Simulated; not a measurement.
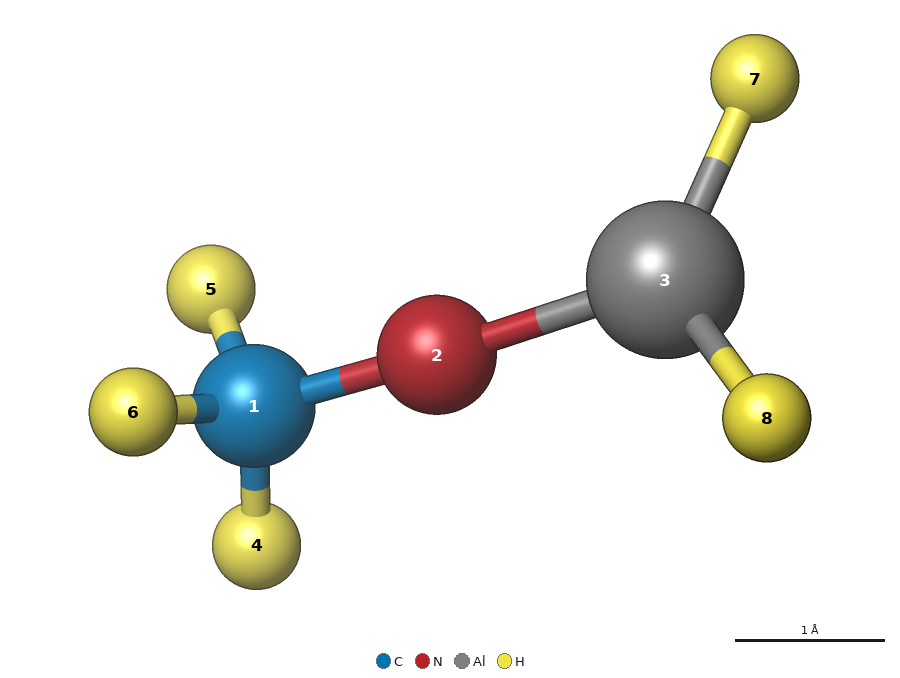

Charge 0, doublet. The computed structure is the end point of a PBE0-D4/def2-TZVP optimisation. No frequency run is at hand to confirm it as a minimum.

List the bonds and their lengths.

```
  bond  length (Å)
 C1–N2       1.391
 C1–H4       1.099
 C1–H5       1.104
 C1–H6       1.099
N2–Al3       1.740
Al3–H7       1.583
Al3–H8       1.582
```

Time and hardware: the PBE0-D4/def2-TZVP relaxation behind this (8 atoms in its input) took 99 s of wall time on 2 threads of Arm Neoverse V1. The host was shared, and the program was a development build.
